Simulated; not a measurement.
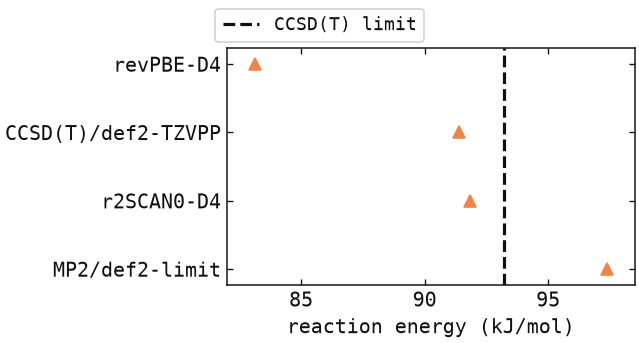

Electronic reaction energy of C₂H₆F₂Ge ([CH3][Ge]([CH3])([F])[F]) + AlNH₃Cl ([NH2][AlH][Cl]) → CH₅AlClN (C[NH][AlH][Cl]) + CH₄F₂Ge ([CH3][GeH]([F])[F]) (SMILES in brackets) at several levels (functionals in def2-TZVPP unless a basis is named), isolated molecules at PBE0-D4 triple-zeta geometries, minima by their frequencies, no zero-point or thermal terms. The line is frozen-core CCSD(T) at the basis limit (MP2 extrapolated from triple and quadruple zeta, plus CCSD(T) less MP2 in a smaller set). The distance of CCSD(T)/def2-TZVPP to the limit includes basis error.

**What range do the values span, the line included?**

From 83.1 kJ/mol (revPBE-D4) to 97.4 kJ/mol (MP2/def2-limit).

**Which level comes closest to the line (CCSD(T) limit), and which misses most?**

Closest r2SCAN0-D4 (91.8 kJ/mol), against 93.2 kJ/mol; farthest revPBE-D4 (83.1 kJ/mol).

Note: no scalar relativity up to krypton; outer-core shells are correlated without core-valence functions, which makes the correlated values less sure; one conformer of each flexible molecule.
